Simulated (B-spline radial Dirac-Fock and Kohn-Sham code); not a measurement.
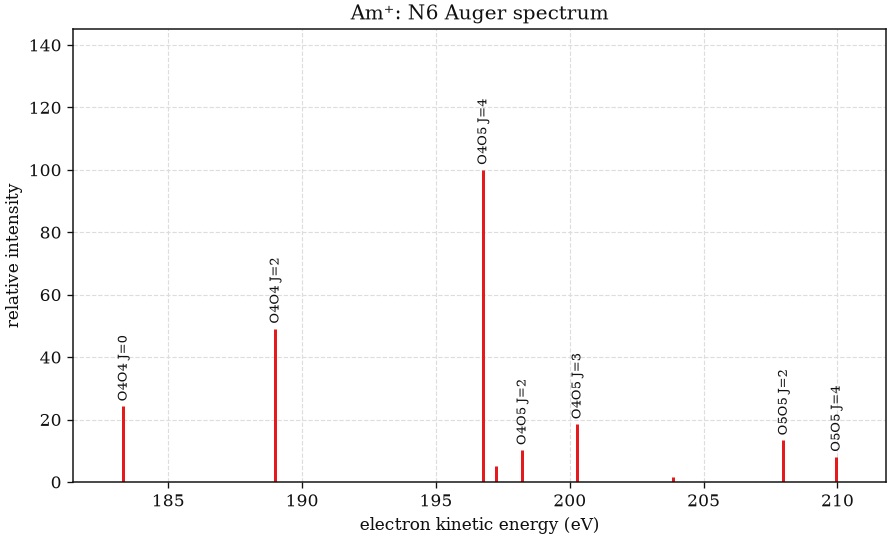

**Figure.** The Auger multiplet of an N6 hole with both final holes in O45, lines labelled by the leading pair of holes and J, as sticks. Kinetic energies count from the vacuum level; very weak lines are left out. Lines are named by their largest jj component, which in light atoms can differ from the customary names. It refers to Am⁺, configuration [Rn] 5f7 7s1. The calculation used Dirac–Fock ΔSCF energies in intermediate coupling of the two holes, Coulomb rates, valence shells as spectators (a radial B-spline solver).

The strongest line is N6-O4O5 J=4 at 196.8 eV (43 % of the multiplet), followed by N6-O4O4 J=2 at 189.0 eV (21 %), N6-O4O4 J=0 at 183.3 eV (11 %), N6-O4O5 J=3 at 200.3 eV (8.0 %). The lines shown span 183.3 eV to 210.0 eV.
